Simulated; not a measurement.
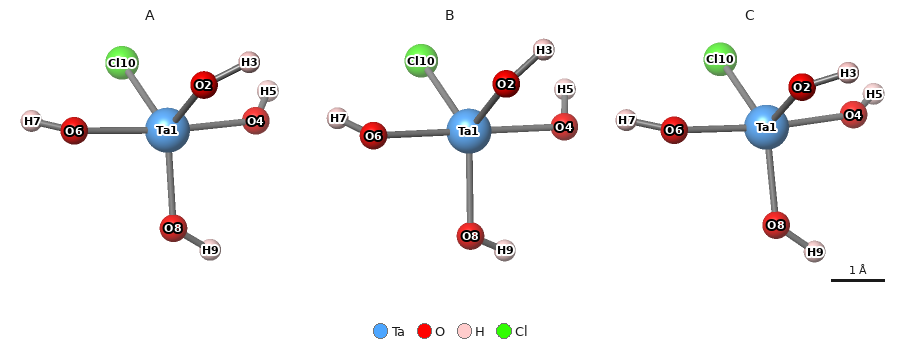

3 geometries from one relaxation of TaH₄O₄Cl, in shuffled order. A ball-and-stick model, seen at a tilt.

The run prepares the start of a later molecular dynamics calculation, from a guessed geometry.

Theory: RHF/def2-SVP. Set-up: no spin polarisation; force threshold 0.02 eV/Å; at most 40 steps.

### Put them in the order of the run, from the start to the converged end.

B, A, C. They are steps 0, 2, 9, at +189.1 kJ/mol, +21.4 kJ/mol relative to the last. Over 8 accepted moves (9 points after the start) the energy falls by 189.1 kJ/mol. Largest force component: 3.5 eV/Å at the start, 0.0052 eV/Å at the end. The line search rejected the trial step at point 6 of the run, counted from 0. H3 moves most after the best rigid fit: 0.54 Å. By element the largest moves are H 0.54 Å, O 0.35 Å, Ta 0.13 Å, Cl 0.07 Å. Some distances before and after: Ta1–O6 2.020 → 1.882 Å, Ta1–O2 2.020 → 1.891 Å, Ta1–O4 2.020 → 1.919 Å, O4–H5 1.010 → 0.942 Å. Among the angles between lasting bonds that change: Ta1–O6–H7 109.5° → 154.2°, Ta1–O4–H5 109.5° → 142.4°, Ta1–O2–H3 109.5° → 128.6°. Among other motions, groups turn about Ta1–O2 by about 35°, Ta1–O8 by about 25°.

Limits of the set-up: Hartree-Fock leaves out electron correlation.

A run of the calculation behind this (10 atoms in its input) took 28 s (wall time) on 2 threads of Arm Neoverse V1, with a peak memory of 0.3 GiB. Command: `dft run input.yaml --threads 2 --pin off --max-ram 3072MiB --backend cpu --events-out ev --progress --plain --runs-dir out`. The host was shared, so the time is rough. The program was a development build.
